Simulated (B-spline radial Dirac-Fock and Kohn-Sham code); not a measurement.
Neutral No, O1 (5s) edge at 482.1 eV (a computed orbital energy). Computed with a B-spline radial code: first Born approximation, a Dirac–Hartree–Slater potential with a Latter tail, continuum alone (no white lines).

A figure with this caption is to be made: «The generalised oscillator strength of one subshell against momentum transfer, at the energies in the key.» What will it show?

At 300 eV above the edge the optical limit (small q) is 0.221 keV⁻¹; the strength rises to 1.90 keV⁻¹ at q ≈ 7.6 bohr⁻¹ (the Bethe ridge) and has dropped to half near q ≈ 9.5 bohr⁻¹. At 40 eV above the edge the optical limit is 0.348 keV⁻¹.

Here it is:

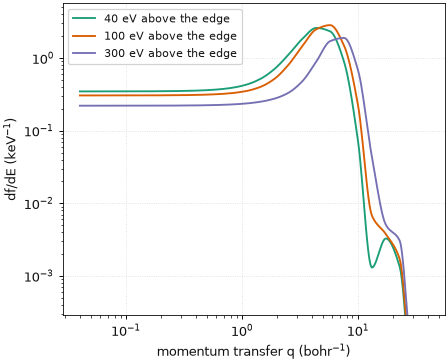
